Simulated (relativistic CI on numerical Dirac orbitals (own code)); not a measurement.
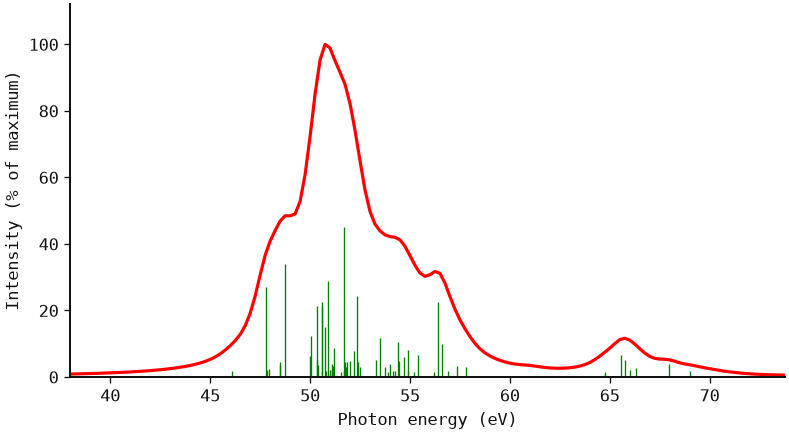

O₂,₃ X-ray absorption of Ir³⁺, [Xe] 4f¹⁴ 5d⁶, in a field of Td symmetry with 10Dq = −7,050 cm⁻¹. Sticks are the strongest transitions, on a scale of their own. Multiplet model: relativistic Dirac–Coulomb–Breit theory, one configuration a step, Slater integrals scaled by 0.8, 80 K, Voigt broadening (Lorentzian 1.5 eV, Gaussian 0.3 eV full widths), computed with a radial Dirac CI code.

### Give the peaks, the centroid and the ground-state spin.

The main maxima lie at 50.8 eV (100), 56.3 eV (32) and 65.7 eV (12), heights in % of the largest; the centroid is at 52.8 eV. The ground state has S = 1.85.

Limits of the model: free-ion energies, so absolute edge positions are off by a few eV from solids; core and valence shell share one n, so the strongest features autoionise and are far broader and can lie several eV off in experiment.
